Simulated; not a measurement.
# 2H-MoS2 on NbN(111): work function and capacitance, part 4 of 6

Wanted: Δφ, ε and EOT of 2H-MoS2 on NbN(111).

Plane-wave DFT, PBE-D3(BJ), built-in PAW.

So far. Step 8 (Relaxing in the field, 10 atoms, units 1, field -0.1 …): The dipole is -0.0750 e·Å. Step 9 (Response with the atoms relaxed, 10 atoms, units 1): From the metal's top layer to the film's top atom it is 5.6 Å, gap included. Seen from far outside, the potential is that of a bare conductor whose surface lies 0.95 Å over the top atom: the vacuum-equivalent thickness, -0.95 Å.

**10. Film on the metal, relaxed, 13 atoms, units 2**

This step: plane-wave DFT, PBE-D3(BJ), built-in PAW.

System of this step: 2 units of 2H-MoS2 on NbN(111). The cell holds 13 atoms: 4 Nb, 3 N, 4 S and 2 Mo. Cell: a = 3.180 Å, b = 3.180 Å, c = 38.084 Å, α = 90.0°, β = 90.0°, γ = 120.0°. Regions: metal, 7 atoms (4 Nb and 3 N); film, 6 atoms (4 S and 2 Mo). Vacuum lies along c.

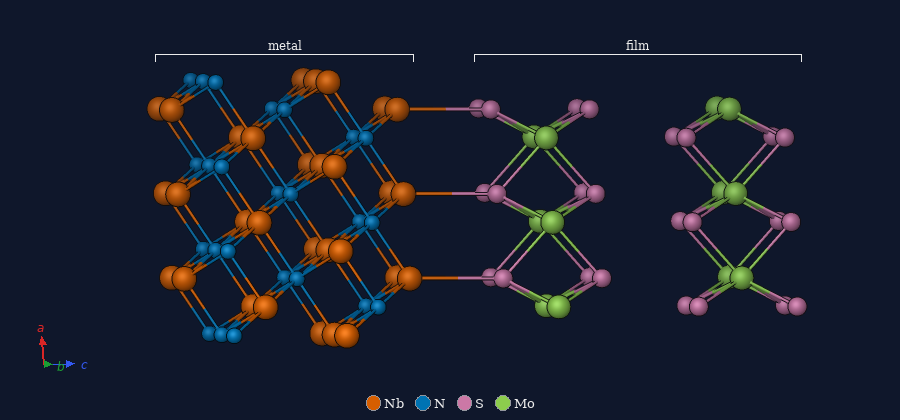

The cell of this step (niobium orange, nitrogen blue, sulfur pink, molybdenum green). 3×2×1 cells are drawn. Some periodic images of atoms are drawn too.

The next thickness, treated alike, to see whether the work function has settled and what the added layers screen.

Input file input.yaml:

```yaml
crystal:
  lattice:
    - [3.18, 0.0, 0.0]
    - [-1.59, 2.753960784, 0.0]
    - [0.0, 0.0, 38.0835507972]
  atoms:
    - { symbol: Nb, position: [0.66666667, 0.33333333, 0.2363225018] }
    - { symbol: "N", position: [0.0, 0.0, 0.2689628201] }
    - { symbol: Nb, position: [0.33333333, 0.66666667, 0.3016031384] }
    - { symbol: "N", position: [0.66666667, 0.33333333, 0.3342434567] }
    - { symbol: Nb, position: [0.0, 0.0, 0.366883775] }
    - { symbol: "N", position: [0.33333333, 0.66666667, 0.3995240933] }
    - { symbol: Nb, position: [0.66666667, 0.33333333, 0.4321644116] }
    - { symbol: S, position: [0.66666667, 0.33333333, 0.5135643844] }
    - { symbol: Mo, position: [0.33333334, 0.66666666, 0.5563991211] }
    - { symbol: S, position: [0.66666667, 0.33333333, 0.5992338577] }
    - { symbol: S, position: [0.33333334, 0.66666666, 0.678008025] }
    - { symbol: Mo, position: [0.66666667, 0.33333333, 0.7208427616] }
    - { symbol: S, position: [0.33333334, 0.66666666, 0.7636774982] }
kpoints:
  mp_grid: { grid: [12, 12, 1] }
hamiltonian:
  xc: pbe
  dispersion: d3bj
scf:
  occupations: { method: fermi_dirac, width: 0.1 }
  convergence: { dr2_threshold: 1.0e-09 }
efield:
  axis: 3
  dipole_correction: true
  ramp_position: 0.97
  ramp_width: 0.06
relax:
  f_tol: 0.005
  max_steps: 90
  constraints: [{ sites: [0, 1, 2] }]
output:
  dos: { projected: true, e_range: [-8, 6] }
  bader: true
  write_potential: true
  write_density: true
  volumetric_format: npy
  elf: true
```

Command:

```sh
$ dft run input.yaml --threads 4 --pin off --max-ram 8192MiB --backend cpu --events-out ev --progress --plain --runs-dir out
```

Numbers of over 12 decimals in the logs are rounded to 6 here.

Log:

```text
[...]
Crystal: 13 atoms, lattice volume = 333.520 Å³
Basis set: ecut = 420 eV, 6559 PW (Γ), exchange–correlation on 48×48×512 points (8 copies of the dense FFT grid, shifted against one another)
Bands: 73, of which v1, the nominal top of the filled ones, is band 60 counted from 1 (59 counted from 0)
Symmetry: 6 space group operations
[...]
k-points: 19 of 144 (time reversal used)
[...]
SCF iter   1: F=—  HF=-32895.703771 eV  |F-HF|=—  |Δ(HF+E_count)|=         —  Δρ=9.87e-3  dr2=5.93e0  ethr=1.77e-3  p=-0.006 e·Å  D=-3.45e-3 V/Å  ΔV_dip=0.13 eV  dr2_dipole=3.61e-1  V_vac-E_F(+/−)=5.19/5.06 eV  ⟨swp⟩=7.8  Hψ=6819  notcnv=0
[...]
SCF iter  17: F=-32895.518639 eV  HF=-32895.518639 eV  |F-HF|=1.46e-9  |Δ(HF+E_count)|=   3.27e-9  Δρ=2.66e-7  dr2=5.62e-10  ethr=1.00e-12  p=-0.003 e·Å  D=-1.78e-3 V/Å  ΔV_dip=0.07 eV  dr2_dipole=5.06e-11  V_vac-E_F(+/−)=4.85/4.79 eV  ⟨swp⟩=9.6  Hψ=8545  notcnv=0
SCF 1 converged in 17 iterations: F = -32895.518639 eV  dr2 = 5.62e-10
[...]
relax step   1: F+E_penalty+E_count = -32895.51863881 eV  Δ(F+E_penalty+E_count) = +0.000e0 eV  max|allowed force component| = 1.251e0 eV/Å  Δτ_max = 0.0000 Å  (17 SCF iters, accepted)
[...]
SCF iter  15: F=-32895.871474 eV  HF=-32895.871474 eV  |F-HF|=5.60e-10  |Δ(HF+E_count)|=   2.55e-9  Δρ=2.09e-7  dr2=2.97e-10  ethr=1.00e-12  p=0.001 e·Å  D=3.81e-4 V/Å  ΔV_dip=-0.01 eV  dr2_dipole=1.22e-15  V_vac-E_F(+/−)=4.77/4.79 eV  ⟨swp⟩=7.7  Hψ=9280  notcnv=0
SCF 2 converged in 15 iterations: F = -32895.871474 eV  dr2 = 2.97e-10
[...]
relax step   2: F+E_penalty+E_count = -32895.87147445 eV  Δ(F+E_penalty+E_count) = -3.528e-1 eV  max|allowed force component| = 6.620e-1 eV/Å  Δτ_max = 0.1941 Å  (15 SCF iters, accepted)
[...]
SCF iter  15: F=-32896.116109 eV  HF=-32896.116109 eV  |F-HF|=2.55e-10  |Δ(HF+E_count)|=  1.46e-11  Δρ=1.79e-7  dr2=2.94e-10  ethr=1.00e-12  p=-0.000 e·Å  D=-2.22e-4 V/Å  ΔV_dip=0.01 eV  dr2_dipole=3.72e-11  V_vac-E_F(+/−)=4.80/4.79 eV  ⟨swp⟩=7.7  Hψ=9044  notcnv=0
SCF 3 converged in 15 iterations: F = -32896.116109 eV  dr2 = 2.94e-10
relax step   3: F+E_penalty+E_count = -32896.11610939 eV  Δ(F+E_penalty+E_count) = -2.446e-1 eV  max|allowed force component| = 4.495e-1 eV/Å  Δτ_max = 0.1948 Å  (15 SCF iters, accepted)
[... from here on, the SCF cycles and remarks between the steps are left out ...]
relax step   4: F+E_penalty+E_count = -32896.26161983 eV  Δ(F+E_penalty+E_count) = -1.455e-1 eV  max|allowed force component| = 4.833e-1 eV/Å  Δτ_max = 0.1979 Å  (15 SCF iters, accepted)
relax step   5: F+E_penalty+E_count = -32896.34195281 eV  Δ(F+E_penalty+E_count) = -8.033e-2 eV  max|allowed force component| = 1.527e-1 eV/Å  Δτ_max = 0.1930 Å  (15 SCF iters, accepted)
relax step   6: F+E_penalty+E_count = -32896.37164631 eV  Δ(F+E_penalty+E_count) = -2.969e-2 eV  max|allowed force component| = 6.932e-2 eV/Å  Δτ_max = 0.2000 Å  (17 SCF iters, accepted)
relax step   7: F+E_penalty+E_count = -32896.39719854 eV  Δ(F+E_penalty+E_count) = -2.555e-2 eV  max|allowed force component| = 4.228e-2 eV/Å  Δτ_max = 0.1985 Å  (14 SCF iters, accepted)
relax step   8: F+E_penalty+E_count = -32896.41793874 eV  Δ(F+E_penalty+E_count) = -2.074e-2 eV  max|allowed force component| = 3.358e-2 eV/Å  Δτ_max = 0.1966 Å  (14 SCF iters, accepted)
relax step   9: F+E_penalty+E_count = -32896.42988308 eV  Δ(F+E_penalty+E_count) = -1.194e-2 eV  max|allowed force component| = 2.195e-2 eV/Å  Δτ_max = 0.1950 Å  (14 SCF iters, accepted)
relax step  10: F+E_penalty+E_count = -32896.42856489 eV  Δ(F+E_penalty+E_count) = +1.318e-3 eV  max|allowed force component| = 1.725e-1 eV/Å  Δτ_max = 0.0792 Å  (14 SCF iters, rejected (line search))
relax step  11: F+E_penalty+E_count = -32896.43103363 eV  Δ(F+E_penalty+E_count) = -1.151e-3 eV  max|allowed force component| = 6.920e-3 eV/Å  Δτ_max = 0.0396 Å  (14 SCF iters, accepted)
relax step  12: F+E_penalty+E_count = -32896.43127987 eV  Δ(F+E_penalty+E_count) = -2.462e-4 eV  max|allowed force component| = 6.225e-3 eV/Å  Δτ_max = 0.0405 Å  (11 SCF iters, accepted)
relax step  13: F+E_penalty+E_count = -32896.43121275 eV  Δ(F+E_penalty+E_count) = +6.713e-5 eV  max|allowed force component| = 4.133e-2 eV/Å  Δτ_max = 0.0073 Å  (11 SCF iters, rejected (line search))
SCF iter   1: F=—  HF=-32896.431396 eV  |F-HF|=—  |Δ(HF+E_count)|=         —  Δρ=3.66e-4  dr2=1.11e-3  ethr=6.52e-6  p=-0.000 e·Å  D=-9.88e-5 V/Å  ΔV_dip=0.00 eV  dr2_dipole=3.64e-5  V_vac-E_F(+/−)=4.79/4.79 eV  ⟨swp⟩=2.1  Hψ=2391  notcnv=0
[...]
SCF iter  10: F=-32896.431301 eV  HF=-32896.431301 eV  |F-HF|=0.00e0  |Δ(HF+E_count)|=   1.05e-8  Δρ=2.97e-7  dr2=9.32e-10  ethr=1.00e-12  p=-0.000 e·Å  D=-1.35e-4 V/Å  ΔV_dip=0.01 eV  dr2_dipole=1.31e-10  V_vac-E_F(+/−)=4.80/4.79 eV  ⟨swp⟩=7.8  Hψ=9692  notcnv=0
SCF 14 converged in 10 iterations: F = -32896.431301 eV  dr2 = 9.32e-10
relax step  14: F+E_penalty+E_count = -32896.43130149 eV  Δ(F+E_penalty+E_count) = -2.162e-5 eV  max|allowed force component| = 2.226e-3 eV/Å  Δτ_max = 0.0037 Å  (10 SCF iters, accepted)
[...]
SCF converged after 10 iterations
Free energy (F): -32896.431301 eV
[...]
Internal energy: -32896.227073 eV  (E = F + TS)
E sigma→0 (E₀):  -32896.329187 eV
Entropy (-TS):   -0.204229 eV (-15.710 meV/atom)
Fermi energy:    6.595415 eV
Dipole field:    D = -0.000123 V/Å  (p = -0.000227 e·Å, saw-weighted, corrected)
Work function:   Φ+ = 4.7959 eV   Φ− = 4.7912 eV
[...]
--- Forces (eV/Å), atoms counted from 1 ---
  atom   1  Nb     0.00000000    -0.00000000     1.85991359
  atom   2  N     -0.00000000     0.00000000    -0.91589865
  atom   3  Nb    -0.00000000     0.00000000    -0.94333649
  atom   4  N      0.00000000     0.00000000    -0.00004867
  atom   5  Nb     0.00000000    -0.00000000     0.00027568
  atom   6  N      0.00000000    -0.00000000    -0.00222646
  atom   7  Nb     0.00000000     0.00000000     0.00057789
  atom   8  S      0.00000000    -0.00000000    -0.00020624
  atom   9  Mo     0.00000000    -0.00000000    -0.00016072
  atom  10  S     -0.00000000    -0.00000000    -0.00027375
  atom  11  S      0.00000000     0.00000000     0.00047361
  atom  12  Mo    -0.00000000     0.00000000     0.00047907
  atom  13  S      0.00000000     0.00000000     0.00041115
  max |Σ_I F_I| component: 2.00e-5 eV/Å
--- Band table (eV; the first three rows and the last of 19) ---
  k-point 0: bands = [... 56 lower, 5.7652, 5.7652, 5.7741, 5.9469, 6.0590, 6.7381, 6.7381, 6.9337, ... 9 higher]
  k-point 1: bands = [... 56 lower, 5.4712, 5.7363, 5.8153, 5.8597, 6.1434, 6.7204, 6.8255, 6.9479, ... 9 higher]
  k-point 2: bands = [... 56 lower, 5.3185, 5.3616, 5.5562, 6.1660, 6.3345, 6.7153, 6.9672, 7.1943, ... 9 higher]
  k-point 18: bands = [... 56 lower, 5.5461, 5.6641, 5.8151, 6.8075, 6.9107, 7.0139, 7.0809, 7.1017, ... 9 higher]
--- Relaxed structure (14 steps of the walk, 12 accepted, 0 SCFs on fresh bases) ---
  F+E_penalty+E_count = -32896.43130149 eV   max|allowed force component| = 2.226e-3 eV/Å
  atoms:
    - { symbol: Nb, position: [0.666667, 0.333333, 0.2363225018] }
[...]
- { symbol: Nb, position: [0.333333, 0.666667, 0.301603] }
    - { symbol: N, position: [0.666667, 0.333333, 0.334973] }
[...]
- { symbol: N, position: [0.333333, 0.666667, 0.401263] }
    - { symbol: Nb, position: [0.666667, 0.333333, 0.429014] }
    - { symbol: S, position: [0.666667, 0.333333, 0.494038] }
    - { symbol: Mo, position: [0.333333, 0.666667, 0.535862] }
    - { symbol: S, position: [0.666667, 0.333333, 0.576505] }
    - { symbol: S, position: [0.333333, 0.666667, 0.652958] }
    - { symbol: Mo, position: [0.666667, 0.333333, 0.693833] }
    - { symbol: S, position: [0.333333, 0.666667, 0.734747] }
--- Bader charges: 13 sites ---
  site symbol  charge [e]  shift [e]
     0     Nb      0.8391     0.0005
     1      N     -1.7182     0.0011
     2     Nb      1.7596     0.0012
     3      N     -1.7276     0.0013
     4     Nb      1.6685     0.0012
     5      N     -1.7463     0.0006
     6     Nb      1.1724     0.0002
     7      S     -0.8154     0.0010
     8     Mo      1.1878     0.0018
     9      S     -0.6177     0.0010
    10      S     -0.6201     0.0010
    11     Mo      1.2371     0.0020
    12      S     -0.6193     0.0010
  estimated error of the sums over rays = 5.5e-4 e
```

Run time: 3 min. Hardware: 4 threads of Intel Xeon 6975P-C (Granite Rapids), shared host; peak memory 1.2 GiB; 11 min of CPU time.

The steps of the relaxation:

```csv
step,energy less that of the first step (eV),largest force component (eV/Å)
1,0.0000,1.2505
2,-0.3528,0.6620
3,-0.5975,0.4495
4,-0.7430,0.4833
5,-0.8233,0.1527
6,-0.8530,0.0693
7,-0.8786,0.0423
8,-0.8993,0.0336
9,-0.9112,0.0220
10,-0.9099,0.1725
11,-0.9124,0.0069
12,-0.9126,0.0062
13,-0.9126,0.0413
14,-0.9127,0.0022
```

Relaxation steps 10, 13 were tried and not accepted.

Forces are held to the 6 operations that the run works with; a distortion that breaks them can't arise in this run.

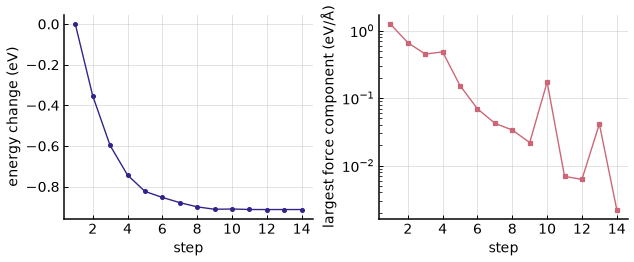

Energy and largest force along the relaxation.

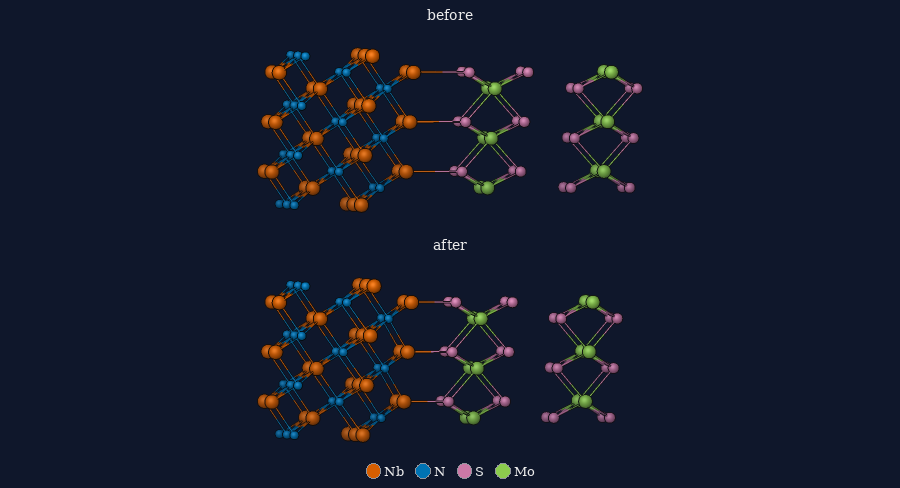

Before and after, at one scale.

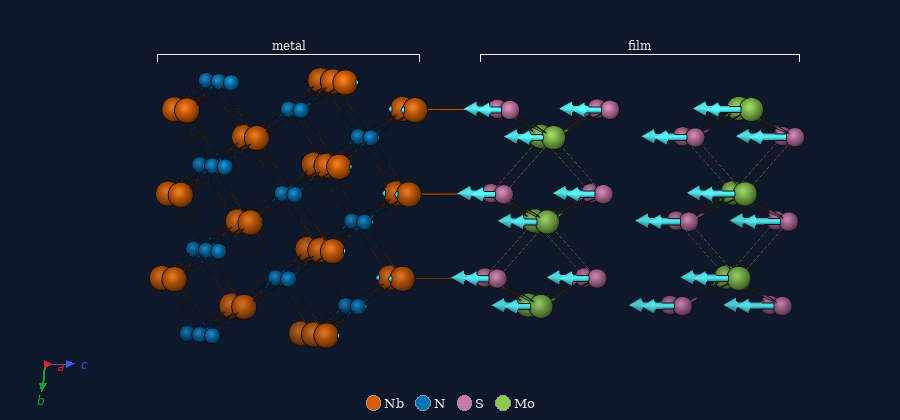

Displacements in the relaxation, exaggerated; the longest in the cell stands for 1.10 Å. 2×3×1 cells are drawn. Some periodic images of atoms are drawn too.

The atoms that moved most (Å):

```csv
atom,dx,dy,dz,length
S13,0.000,0.000,-1.102,1.102
Mo12,0.000,0.000,-1.029,1.029
S11,0.000,0.000,-0.954,0.954
S10,0.000,0.000,-0.866,0.866
Mo9,0.000,0.000,-0.782,0.782
S8,0.000,0.000,-0.744,0.744
Nb7,0.000,0.000,-0.120,0.120
Nb5,0.000,0.000,0.087,0.087
```

Final coordinates:

```cif
data_structure
_symmetry_space_group_name_H-M 'P 1'
_symmetry_Int_Tables_number 1
_cell_length_a 3.1800
_cell_length_b 3.1800
_cell_length_c 38.0836
_cell_angle_alpha 90.000
_cell_angle_beta 90.000
_cell_angle_gamma 120.000
_cell_volume 333.52
loop_
_atom_site_label
_atom_site_type_symbol
_atom_site_fract_x
_atom_site_fract_y
_atom_site_fract_z
_atom_site_occupancy
Nb1 Nb 0.66667 0.33333 0.23632 1
N2 N 0.00000 0.00000 0.26896 1
Nb3 Nb 0.33333 0.66667 0.30160 1
N4 N 0.66667 0.33333 0.33497 1
Nb5 Nb 0.00000 0.00000 0.36917 1
N6 N 0.33333 0.66667 0.40126 1
Nb7 Nb 0.66667 0.33333 0.42901 1
S8 S 0.66667 0.33333 0.49404 1
Mo9 Mo 0.33333 0.66667 0.53586 1
S10 S 0.66667 0.33333 0.57651 1
S11 S 0.33333 0.66667 0.65296 1
Mo12 Mo 0.66667 0.33333 0.69383 1
S13 S 0.33333 0.66667 0.73475 1
```

Numbers from this step:

* energy at zero smearing: -32896.3292 eV
* work function, upper face: 4.796 eV
* dipole along the normal: -2.27e-4 e·Å

The density of states has structure finer than the step of the table below, so its rows give means over 0.5 eV, whole bins alone (the curve runs from -8 to 1.3 eV). Peaks (eV: height): -6.67: 18.8, -6.46: 29.3, -6.28: 16.9, -6.07: 26.4, -5.05: 14.5, -3.05: 15.7, 1.19: 18.8.

Density of states against energy, zero at the Fermi level; means over each step:

```csv
energy (eV),density of states (states/eV a cell)
-7.5,3.42
-7.0,6.75
-6.5,13.5
-6.0,12.9
-5.5,7.73
-5.0,8.58
-4.5,6.55
-4.0,5.20
-3.5,5.67
-3.0,7.57
-2.5,4.08
-2.0,9.46
-1.5,4.89
-1.0,5.17
-0.5,4.59
0.0,5.75
0.5,7.24
1.0,13.4
```

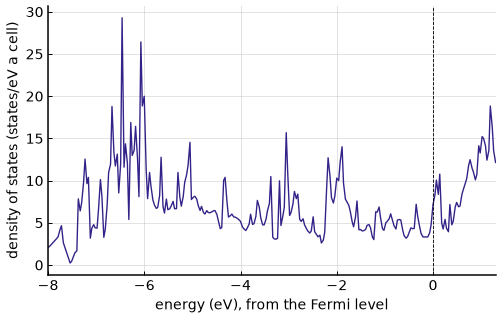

Density of states, plotted against energy.

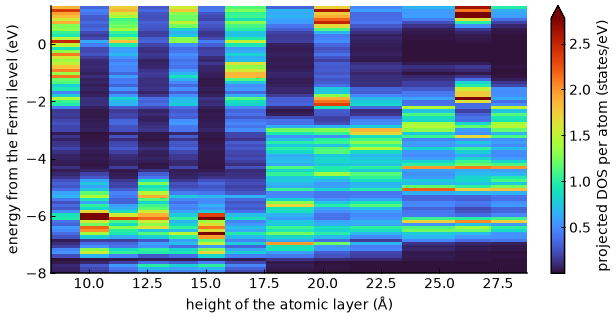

Projected DOS per atom over height of the atomic layer and energy from the Fermi level. Layers: Nb N Nb N Nb N Nb S Mo S S Mo S from below.

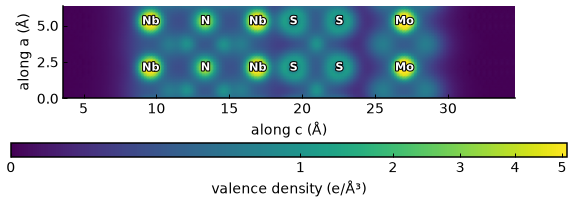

Valence density in the ca plane at fractional y = 0.333, with atoms of Nb and N and S and Mo within 0.2 Å of it. It is the smooth field of the valence electrons, not physical close to the nuclei. The colour scale is stretched toward low values. The far vacuum is left out of the map.

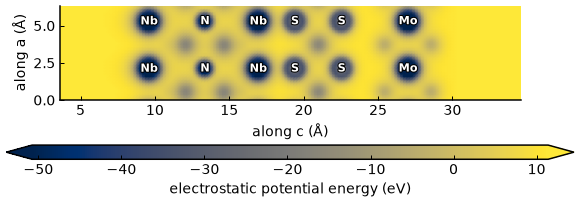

Electrostatic potential energy in the ca plane at fractional y = 0.333, with atoms of Nb and N and S and Mo within 0.2 Å of it. With pseudopotentials it is smooth inside the atoms' cores, unlike the true potential. The far vacuum is left out of the map.

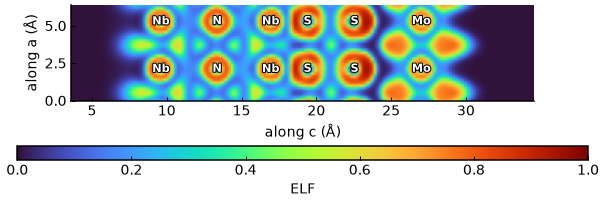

ELF in the ca plane at fractional y = 0.333, with atoms of Nb and N and S and Mo within 0.2 Å of it. It is the smooth field of the valence electrons, not physical close to the nuclei. The far vacuum is left out of the map.

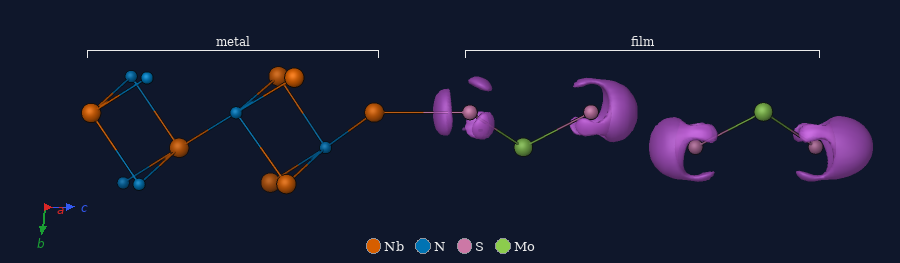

Surface of ELF = 0.85.

The relaxation took 14 steps and lowered the energy by 0.91 eV; the largest force on the free atoms ends at 0.0022 eV/Å.

The work function is now 4.80 eV, +0.02 eV from the bare metal.

**11. Single point, 13 atoms, units 2, field 0.1 V/Å**

Input file input.yaml:

```yaml
crystal:
  lattice:
    - [3.18, 0.0, 0.0]
    - [-1.59, 2.753960784, 0.0]
    - [0.0, 0.0, 38.0835507972]
  atoms:
    - { symbol: Nb, position: [0.6666666667, 0.3333333333, 0.2363225018] }
    - { symbol: "N", position: [0.0, 0.0, 0.2689628201] }
    - { symbol: Nb, position: [0.3333333333, 0.6666666667, 0.3016031384] }
    - { symbol: "N", position: [0.6666666667, 0.3333333333, 0.3349733286] }
    - { symbol: Nb, position: [0.0, 0.0, 0.3691699384] }
    - { symbol: "N", position: [0.3333333333, 0.6666666667, 0.4012633772] }
    - { symbol: Nb, position: [0.6666666667, 0.3333333333, 0.4290136313] }
    - { symbol: S, position: [0.6666666667, 0.3333333333, 0.4940378802] }
    - { symbol: Mo, position: [0.3333333333, 0.6666666667, 0.5358619464] }
    - { symbol: S, position: [0.6666666667, 0.3333333333, 0.5765052637] }
    - { symbol: S, position: [0.3333333333, 0.6666666667, 0.6529583925] }
    - { symbol: Mo, position: [0.6666666667, 0.3333333333, 0.6938326205] }
    - { symbol: S, position: [0.3333333333, 0.6666666667, 0.7347470784] }
kpoints:
  mp_grid: { grid: [12, 12, 1] }
hamiltonian:
  xc: pbe
  dispersion: d3bj
scf:
  occupations: { method: fermi_dirac, width: 0.1 }
  convergence: { dr2_threshold: 1.0e-10 }
efield:
  axis: 3
  dipole_correction: true
  ramp_position: 0.97
  ramp_width: 0.06
  amplitude: 0.1
output:
  write_potential: true
  write_density: true
  volumetric_format: npy
```

Log:

```text
[...]
Crystal: 13 atoms, lattice volume = 333.520 Å³
Basis set: ecut = 420 eV, 6559 PW (Γ)
Bands: 73, of which v1, the nominal top of the filled ones, is band 60 counted from 1 (59 counted from 0)
Symmetry: 6 space group operations
[...]
k-points: 19 of 144 (time reversal used)
[...]
k-point 0: bands = [... 56 lower, 5.6819, 5.6884, 5.6884, 5.9086, 5.9930, 6.6613, 6.6613, 6.8561, ... 9 higher]
  k-point 1: bands = [... 56 lower, 5.3943, 5.6570, 5.7812, 5.7829, 6.0620, 6.6434, 6.7488, 6.8704, ... 9 higher]
  k-point 2: bands = [... 56 lower, 5.2660, 5.2845, 5.4820, 6.0893, 6.2491, 6.6398, 6.8907, 7.1166, ... 9 higher]
  k-point 18: bands = [... 56 lower, 5.4695, 5.5875, 5.7381, 6.7317, 6.8347, 6.9372, 7.0080, 7.1002, ... 9 higher]
[key lines of the parts left out:]
SCF converged after 20 iterations
Free energy (F): -32896.436436 eV
Fermi energy:    6.518152 eV
Dipole field:    D = 0.055861 V/Å  (p = 0.102960 e·Å, saw-weighted, corrected)
```

Wall time 19 s (4 threads); peak memory 1.2 GiB.

The dipole is 0.103 e·Å.

(Continued in part 5 of 6.)

[Logs are printed without paths, hosts, clocks, repeated set-up lines and the standing remarks that a program may print on its own settings, such as how far it seeks lower states.]

[Hosts, paths, dates, database ids (printed as entryN), source tags and the programs' standing remarks are cut or masked in the printed files.]

[Maps of the electrostatic potential energy from the program leave out the sawtooth potential of an applied field or a dipole correction, so their vacuum need not be flat; planar profiles and work functions include it.]
